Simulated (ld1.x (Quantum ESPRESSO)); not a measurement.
**A TM potential for Ni, from input to tests**

Aim: build the potential from the settings below, then test how well it stands in for the atom: other configurations, scattering, ghost states and the plane-wave cutoff that it needs.

The numbers are computed with ld1.x (Quantum ESPRESSO) 7.5 (PBEsol, scalar-relativistic, spin-unpolarised reference atom).

### Step 1. The design

The settings as typed:

```
element                 : nickel (Ni, Z = 28)
type                    : norm-conserving Troullier–Martins (Kleinman–Bylander form)
frozen core             : [Ar]
valence charge          : 10
reference configuration : 3d8 4s2 4p0
partial waves           : 4s (bound): rc 2.45 bohr; 4p (bound, empty): rc 3.25 bohr; 3d (bound): rc 0.95 bohr
local potential         : all-electron potential smoothed inside 1.05 bohr (lloc = -1)
core correction         : not asked for
```

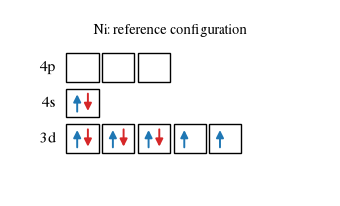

The outer shells as boxes. The arrows follow Hund's rule for the drawing; the calculation itself is spin-unpolarised.

An earlier all-electron run gives the scale for the radii.

All-electron outer shells of the reference configuration (PBEsol, scalar-relativistic, ld1.x):

| shell | level (eV) | outermost node (bohr) | outermost maximum (bohr) |
| --- | --- | --- | --- |
| 3s | -110.78 | 0.30 | 0.64 |
| 3p | -71.25 | 0.27 | 0.65 |
| 3d | -8.90 | – | 0.63 |
| 4s | -5.66 | 0.92 | 2.24 |
| 4p | -1.19 | 1.00 | 3.14 |

### Step 2. Generating the potential

The input, Ni.in:

```
 &input
   title='Ni', zed=28., rel=1, dft='PBESOL', iswitch=3,
   config='[Ar] 3d8 4s2 4p0',
   nld=3, rlderiv=3.55, eminld=-3.0, emaxld=5.0, deld=0.02
 /
 &inputp
   pseudotype=2, tm=.true., lloc=-1, rcloc=1.05,
   nlcc=.false.,
   file_pseudopw='Ni.UPF', file_wfcaegen='ae.wfc', file_wfcncgen='nc.wfc', file_beta='beta', file_chi='chi'
 /
3
4S  1  0   2.00   0.00  2.45  2.45  0.0
4P  2  1   0.00   0.00  3.25  3.25  0.0
3D  3  2   8.00   0.00  0.95  0.95  0.0
 &test
   configts(1)='3d8 4s2 4p0'
 /
```

Started as:

```bash
$ ld1.x < Ni.in > Ni.out
```

The output, Ni.out (without the banner and most projector matrices):

```text
     Program LD1 v.7.5
     --------------------------- All-electron run ----------------------------

     Ni
     scalar relativistic calculation

     atomic number is 28.00
     dft =PBESOL   lsd =0 sic =0 latt =0  beta=0.20 tr2=1.0E-14
     Exchange-correlation= PBESOL
                           (   1   4  10   8   0   0   0)
     mesh =1195 r(mesh) =  98.77016 a.u. xmin = -7.00 dx = 0.01250
     1 Ry =  13.60569312 eV, c = 137.03599908

     n l     nl                  e(Ry)          e(Ha)          e(eV)
     1 0     1S 1( 2.00)      -603.0081      -301.5041     -8204.3437
     2 0     2S 1( 2.00)       -72.0919       -36.0459      -980.8602
     2 1     2P 1( 6.00)       -62.0452       -31.0226      -844.1684
     3 0     3S 1( 2.00)        -8.1420        -4.0710      -110.7772
     3 1     3P 1( 6.00)        -5.2371        -2.6186       -71.2545
     3 2     3D 1( 8.00)        -0.6542        -0.3271        -8.9004
     4 0     4S 1( 2.00)        -0.4162        -0.2081        -5.6621
     4 1     4P 1( 0.00)        -0.0876        -0.0438        -1.1922

     final scf error:  5.1E-15 reached in  39 iterations

     Etot =   -3038.473244 Ry,   -1519.236622 Ha,  -41340.534517 eV

     Ekin =    3080.334450 Ry,    1540.167225 Ha,   41910.085242 eV
     Encl =   -7295.645835 Ry,   -3647.822917 Ha,  -99262.318363 eV
     Eh   =    1300.641018 Ry,     650.320509 Ha,   17696.122551 eV
     Exc  =    -123.802877 Ry,     -61.901438 Ha,   -1684.423945 eV

     normalization and overlap integrals

     s(1S/1S) =  1.000000  <r> =   0.0541  <r2> =    0.0039  r(max) =   0.0353
     s(2S/2S) =  1.000000  <r> =   0.2451  <r2> =    0.0709  r(max) =   0.2055
     s(2P/2P) =  1.000000  <r> =   0.2154  <r2> =    0.0570  r(max) =   0.1641
     s(3S/3S) =  1.000000  <r> =   0.7406  <r2> =    0.6339  r(max) =   0.6410
     s(3P/3P) =  1.000000  <r> =   0.7790  <r2> =    0.7171  r(max) =   0.6491
     s(3D/3D) =  1.000000  <r> =   1.0113  <r2> =    1.3894  r(max) =   0.6252
     s(4S/4S) =  1.000000  <r> =   2.7945  <r2> =    9.1358  r(max) =   2.2374
     s(4P/4P) =  1.000000  <r> =   4.3319  <r2> =   22.9842  r(max) =   3.1355

     ------------------------ End of All-electron run ------------------------

     --------------------- Generating NC pseudopotential ---------------------

      Generating local potential from pseudized AE potential:
      Matching radius rcloc =   1.0500

      Local pseudo, rcloc= 1.044 Estimated cut-off energy=    22.83 Ry

      Wfc   4S  rcut= 2.442  Using Troullier-Martins method

      Wfc   4P  rcut= 3.215  Using Troullier-Martins method

      Wfc   3D  rcut= 0.944  Using Troullier-Martins method

     ------------------- End of pseudopotential generation -------------------

     [... the all-electron block is printed once more ...]


     Computing logarithmic derivative in   3.53094
     Message from routine run_pseudo:
     Warning: convergence not achieved
     Computing logarithmic derivative in   3.53094
     Computing the partial wave expansion
     R is outside the sphere for l=    0 j= 0.00
     R is outside the sphere for l=    1 j= 0.00
     R is outside the sphere for l=    2 j= 0.00

     ---------------------- Testing the pseudopotential ----------------------

     Ni
     scalar relativistic calculation

     atomic number is 28.00   valence charge is 10.00
     dft =PBESOL   lsd =0 sic =0 latt =0  beta=0.20 tr2=1.0E-14
     mesh =1195 r(mesh) =  98.77016 xmin = -7.00 dx = 0.01250

     n l     nl             e AE (Ry)        e PS (Ry)    De AE-PS (Ry)
     3 2     3D   1( 8.00)       -0.65417       -0.65416       -0.00001
     1 0     4S   1( 2.00)       -0.41616       -0.41616        0.00000
     2 1     4P   1( 0.00)       -0.08762       -0.08762        0.00000

     eps = 8.1E-12  iter =201

     Etot =   -3038.473244 Ry,   -1519.236622 Ha,  -41340.534517 eV
     Etotps =   -76.115250 Ry,     -38.057625 Ha,   -1035.600732 eV

     Ekin =     130.555633 Ry,      65.277817 Ha,    1776.299880 eV
     Encl =    -225.150399 Ry,    -112.575199 Ha,   -3063.327231 eV
     Ehrt =      73.863401 Ry,      36.931701 Ha,    1004.962768 eV
     Ecxc =     -12.459204 Ry,      -6.229602 Ha,    -169.516110 eV
     Epseu=     -42.924681 Ry,     -21.462341 Ha,    -584.020040 eV

     ---------------------- End of pseudopotential test ----------------------
```

Run time: 4 s. Hardware: 1 thread of Neoverse-V2, shared host. This counts the later configuration tests of the new file too.

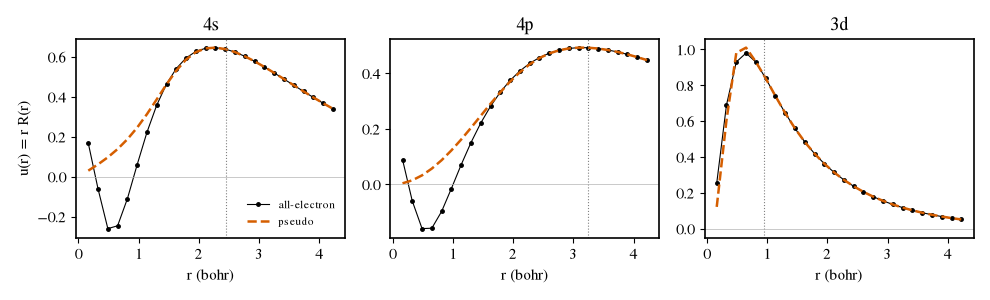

All-electron and pseudo partial waves (4s, 4p, 3d), with the matching radii dotted. The curves join 26 sampled radii, too few to resolve the innermost nodes.

### Step 3. Testing the new file in other configurations

The input, Ni.test.in:

```
 &input
   title='Ni', zed=28., rel=1, dft='PBESOL', iswitch=2,
   config='[Ar] 3d8 4s2 4p0'
 /
 &test
   file_pseudo='Ni.UPF', nconf=8,
   configts(1)='3d8 4s2 4p0',
   configts(2)='3d8 4s1 4p0',
   configts(3)='3d8 4s0 4p0',
   configts(4)='3d7 4s0 4p0',
   configts(5)='3d8 4s1.5 4p0',
   configts(6)='3d9 4s0 4p0',
   configts(7)='3d8.5 4s1.5 4p0',
   configts(8)='3d8 4s1 4p1'
 /
```

Started as:

```bash
$ ld1.x < Ni.test.in > Ni.test.out
```

Ni.test.out, the pseudopotential blocks, each with the warnings that came before it:

```text
     Warning: convergence not achieved
     ---------------------- Testing the pseudopotential ----------------------

     Ni
     scalar relativistic calculation

     atomic number is 28.00   valence charge is 10.00
     dft =PBESOL   lsd =0 sic =0 latt =0  beta=0.20 tr2=1.0E-14
     mesh =1195 r(mesh) =  98.77016 xmin = -7.00 dx = 0.01250

     n l     nl             e AE (Ry)        e PS (Ry)    De AE-PS (Ry)
     3 2     3D   1( 8.00)       -0.65417       -0.65416       -0.00001
     1 0     4S   1( 2.00)       -0.41616       -0.41616        0.00000
     2 1     4P   1( 0.00)       -0.08762       -0.08762        0.00000

     eps = 3.3E-12  iter =201

     Etot =   -3038.473244 Ry,   -1519.236622 Ha,  -41340.534517 eV
     Etotps =   -76.115250 Ry,     -38.057625 Ha,   -1035.600732 eV

     Ekin =     130.555633 Ry,      65.277817 Ha,    1776.299880 eV
     Encl =    -225.150399 Ry,    -112.575199 Ha,   -3063.327231 eV
     Ehrt =      73.863401 Ry,      36.931701 Ha,    1004.962768 eV
     Ecxc =     -12.459204 Ry,      -6.229602 Ha,    -169.516110 eV
     Epseu=     -42.924681 Ry,     -21.462341 Ha,    -584.020040 eV

     ---------------------- End of pseudopotential test ----------------------

     Warning: convergence not achieved
     ---------------------- Testing the pseudopotential ----------------------

     Ni
     [...]
     n l     nl             e AE (Ry)        e PS (Ry)    De AE-PS (Ry)
     3 2     3D   1( 8.00)       -1.31961       -1.31599       -0.00362
     1 0     4S   1( 1.00)       -0.96845       -0.96907        0.00063
     2 1     4P   1( 0.00)       -0.55314       -0.55807        0.00493

     eps = 2.1E-11  iter =201

     Etot =   -3037.787020 Ry,   -1518.893510 Ha,  -41331.197968 eV
     Etotps =   -75.428656 Ry,     -37.714328 Ha,   -1026.259149 eV
     dEtot_ae =       0.686224 Ry
     dEtot_ps =       0.686594 Ry,   Delta E=      -0.000370 Ry

     [...]
     ---------------------- End of pseudopotential test ----------------------

     Warning: n=2, l=1 expected 0 nodes, found 1
     ---------------------- Testing the pseudopotential ----------------------

     Ni
     [...]
     n l     nl             e AE (Ry)        e PS (Ry)    De AE-PS (Ry)
     3 2     3D   1( 8.00)       -2.08291       -2.07304       -0.00987  !
     1 0     4S   1( 0.00)       -1.57641       -1.57506       -0.00135
     2 1     4P   1( 0.00)       -1.08772       -1.19734        0.10961  !

     eps = 5.9E-16  iter =  9

     Etot =   -3036.518386 Ry,   -1518.259193 Ha,  -41313.937317 eV
     Etotps =   -74.159713 Ry,     -37.079856 Ha,   -1008.994291 eV
     dEtot_ae =       1.954858 Ry
     dEtot_ps =       1.955537 Ry,   Delta E=      -0.000679 Ry

     [...]
     ---------------------- End of pseudopotential test ----------------------

     ---------------------- Testing the pseudopotential ----------------------

     Ni
     [...]
     n l     nl             e AE (Ry)        e PS (Ry)    De AE-PS (Ry)
     3 2     3D   1( 7.00)       -3.45662       -3.46763        0.01102  !
     1 0     4S   1( 0.00)       -2.43992       -2.43109       -0.00882  !
     2 1     4P   1( 0.00)       -1.84973       -1.84973        0.00000

     eps = 8.5E-16  iter =  9

     Etot =   -3033.766837 Ry,   -1516.883419 Ha,  -41276.500594 eV
     Etotps =   -71.409816 Ry,     -35.704908 Ha,    -971.580039 eV
     dEtot_ae =       4.706407 Ry
     dEtot_ps =       4.705434 Ry,   Delta E=       0.000972 Ry

     [...]
     ---------------------- End of pseudopotential test ----------------------

     Warning: convergence not achieved
     ---------------------- Testing the pseudopotential ----------------------

     Ni
     [...]
     n l     nl             e AE (Ry)        e PS (Ry)    De AE-PS (Ry)
     3 2     3D   1( 8.00)       -0.97270       -0.97108       -0.00162
     1 0     4S   1( 1.50)       -0.68330       -0.68359        0.00029
     2 1     4P   1( 0.00)       -0.30815       -0.30890        0.00075

     eps = 6.4E-12  iter =201

     Etot =   -3038.199279 Ry,   -1519.099640 Ha,  -41336.807037 eV
     Etotps =   -75.841190 Ry,     -37.920595 Ha,   -1031.871961 eV
     dEtot_ae =       0.273965 Ry
     dEtot_ps =       0.274060 Ry,   Delta E=      -0.000095 Ry

     [...]
     ---------------------- End of pseudopotential test ----------------------

     ---------------------- Testing the pseudopotential ----------------------

     Ni
     [...]
     n l     nl             e AE (Ry)        e PS (Ry)    De AE-PS (Ry)
     3 2     3D   1( 9.00)       -0.95142       -0.94356       -0.00785  !
     1 0     4S   1( 0.00)       -0.83906       -0.84538        0.00632  !
     2 1     4P   1( 0.00)       -0.46406       -0.46961        0.00554  !

     eps = 7.3E-15  iter = 10

     Etot =   -3038.012846 Ry,   -1519.006423 Ha,  -41334.270486 eV
     Etotps =   -75.644053 Ry,     -37.822026 Ha,   -1029.189765 eV
     dEtot_ae =       0.460398 Ry
     dEtot_ps =       0.471197 Ry,   Delta E=      -0.010800 Ry

     [...]
     ---------------------- End of pseudopotential test ----------------------

     Warning: convergence not achieved
     ---------------------- Testing the pseudopotential ----------------------

     Ni
     [...]
     n l     nl             e AE (Ry)        e PS (Ry)    De AE-PS (Ry)
     3 2     3D   1( 8.50)       -0.48586       -0.48161       -0.00426
     1 0     4S   1( 1.50)       -0.37127       -0.37304        0.00177
     2 1     4P   1( 0.00)       -0.06830       -0.06830        0.00000

     eps = 2.6E-12  iter =201

     Etot =   -3038.560536 Ry,   -1519.280268 Ha,  -41341.722182 eV
     Etotps =   -76.200840 Ry,     -38.100420 Ha,   -1036.765242 eV
     dEtot_ae =      -0.087292 Ry
     dEtot_ps =      -0.085590 Ry,   Delta E=      -0.001702 Ry

     [...]
     ---------------------- End of pseudopotential test ----------------------

     Warning: convergence not achieved
     ---------------------- Testing the pseudopotential ----------------------

     Ni
     [...]
     n l     nl             e AE (Ry)        e PS (Ry)    De AE-PS (Ry)
     3 2     3D   1( 8.00)       -0.79571       -0.79092       -0.00479
     1 0     4S   1( 1.00)       -0.50666       -0.50537       -0.00128
     2 1     4P   1( 1.00)       -0.15516       -0.15479       -0.00037

     eps = 1.2E-11  iter =201

     Etot =   -3038.132919 Ry,   -1519.066460 Ha,  -41335.904168 eV
     Etotps =   -75.775180 Ry,     -37.887590 Ha,   -1030.973851 eV
     dEtot_ae =       0.340324 Ry
     dEtot_ps =       0.340070 Ry,   Delta E=       0.000255 Ry

     [...]
     ---------------------- End of pseudopotential test ----------------------
```

The tests as a table, with energies relative to 3d8 4s2 4p0. A star marks tests that logged a warning. The frozen-core shift comes from a second all-electron run, not shown, with the core orbitals held at their reference shape; it is that run's ΔE less the relaxed one.

| valence configuration | charge | ΔE all-electron (eV) | error AE − PS (meV) | frozen-core shift (meV) |
| --- | --- | --- | --- | --- |
| 3d8 4s1 4p0 * | +1 | 9.337 | -5.0 | +2.5 |
| 3d8 4s0 4p0 * | +2 | 26.597 | -9.2 | +11 |
| 3d7 4s0 4p0 | +3 | 64.034 | +13 | +208 |
| 3d8 4s1.5 4p0 * | +0.5 | 3.727 | -1.3 | +0.7 |
| 3d9 4s0 4p0 | +1 | 6.264 | -147 | +104 |
| 3d8.5 4s1.5 4p0 * | 0 | -1.188 | -23 | +21 |
| 3d8 4s1 4p1 * | 0 | 4.630 | +3.5 | +1.0 |

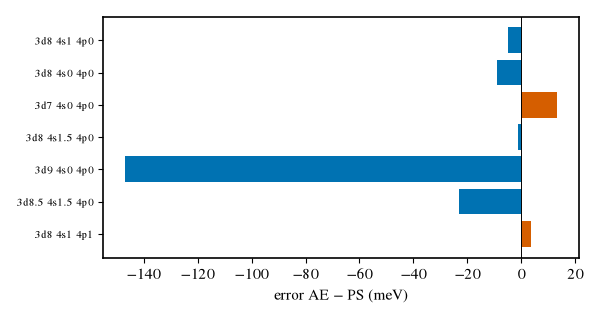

Error of the potential in each test configuration.

### Step 4. Does it scatter like the atom?

Taken from the files of the generation run. The phase is arctan(r·u′/u) with u = r·R, unwrapped, with energies in Ry. A pole is an energy at which the radial function vanishes at the test radius. The pseudo phase is shifted by a multiple of π to meet the all-electron one at the reference energy. Levels narrower than the energy grid can be missing from the poles. The last column is the largest difference on the grid between −1 and +1 Ry.

| channel | radius (bohr) | reference (Ry) | poles AE | poles PS | window around the reference with phases within 0.05 rad (Ry) | largest difference near zero (rad) |
| --- | --- | --- | --- | --- | --- | --- |
| s | 3.53 | -0.42 | 0.01, 3.77 | 0.01, 3.42 | below 1.2 | 0.010 |
| p | 3.53 | -0.09 | 0.70, 4.55 | 0.25, 0.76, 4.71 | below 0.2 | 3.123 |
| d | 3.53 | -0.65 | -0.64, 1.95 | -0.64, 1.96 | below 3.5 | 0.004 |

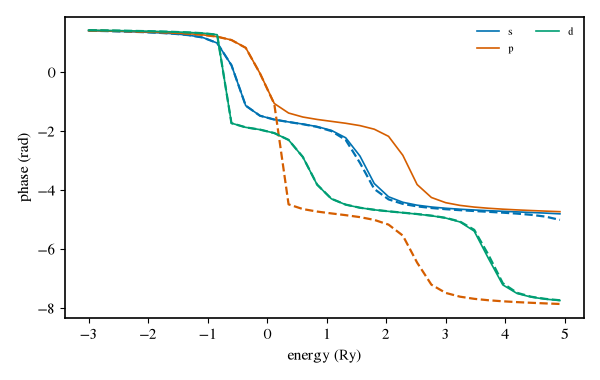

All-electron (solid) and pseudo (dashed) phases against energy.

### Step 5. Plane-wave convergence, by spherical Bessel functions

A separate test, outside the generator: the pseudo-atom's Hamiltonian at the reference potential is diagonalised in spherical Bessel functions j_l(qr) that vanish at 20 bohr, with q² up to the cutoff.

All-electron valence levels (Ry): 4s -0.4162, 4p -0.0876, 3d -0.6542. The lowest levels of each channel (Ry) by cutoff; the last column sums, over occupied levels, occupation times the distance from the level at 400 Ry. A positive value at high cutoff is not a bound level.

| cutoff (Ry) | s #1 | s #2 | p #1 | d #1 | f #1 | Σ f·Δε (mRy) |
| --- | --- | --- | --- | --- | --- | --- |
| 8 | -0.4141 | 0.0066 | -0.0875 | 0.0637 | 0.1135 | 5746.4 |
| 25 | -6.0814 | -0.4160 | -0.0876 | 0.0631 | 0.1135 | 5737.8 |
| 50 | -7.9023 | -0.4162 | -0.0876 | 0.0617 | 0.1135 | 5726.5 |
| 100 | -8.1102 | -0.4162 | -0.0876 | -0.1789 | 0.1135 | 3801.6 |
| 180 | -8.1133 | -0.4162 | -0.0876 | -0.6370 | 0.1135 | 136.7 |
| 230 | -8.1133 | -0.4162 | -0.0876 | -0.6535 | 0.1135 | 5.0 |
| 400 | -8.1133 | -0.4162 | -0.0876 | -0.6541 | 0.1135 | 0.0 |

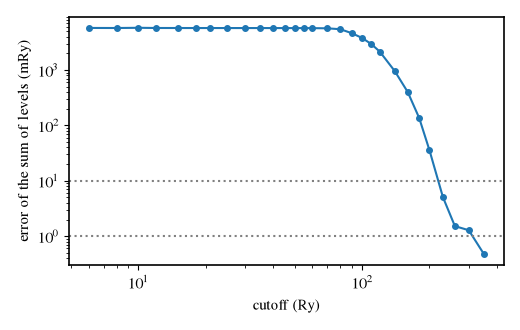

Occupation-weighted error of the valence levels against the cutoff; the dotted lines mark 10 and 1 mRy.

The sum stays within 10 mRy from 230 Ry and within 1 mRy only somewhere over 300 Ry. The sum leaves out empty levels, which can need more. Ghost test: ghost state, bound below the all-electron valence or empty levels of the same l: s at -110.4 eV.

### Step 6. Outcome

```
                                                quantity                      value
               cutoffs for 10 and 1 mRy, occupied levels     230 Ry and over 300 Ry
                                            bound ghosts            s at -110.39 eV
                            largest test error (AE − PS)  -147 meV, for 3d9 4s0 4p0
largest phase difference near zero energy, channels read                  3.123 rad
```

What this shows: It has a bound ghost (s), a state that the atom doesn't have, and that rules the file out. Close by lies the frozen 3s level (-110.8 eV). By total energies transferability is poor: the largest error is 147 meV on 6.3 eV, for 3d9 4s0 4p0. Freezing the core accounts for most of it. The potential is very hard: the looser tolerance needs 230 Ry. The tighter tolerance needs over 300 Ry, and converged work needs a cutoff nearer that. The slowest occupied level is 3d: taken alone it needs 230 Ry to come within 1 mRy, against 18 Ry for 4s. Near zero energy the largest phase difference among the channels read is 3.12 rad, in the p channel. A step near π is an extra or missing state, not a misfit of shape. The pseudo curves have a pole with no partner nearby in the atom's: p at 0.25 Ry. At positive energy that is a spurious or a displaced resonance. All of this concerns the isolated atom, not yet a solid.
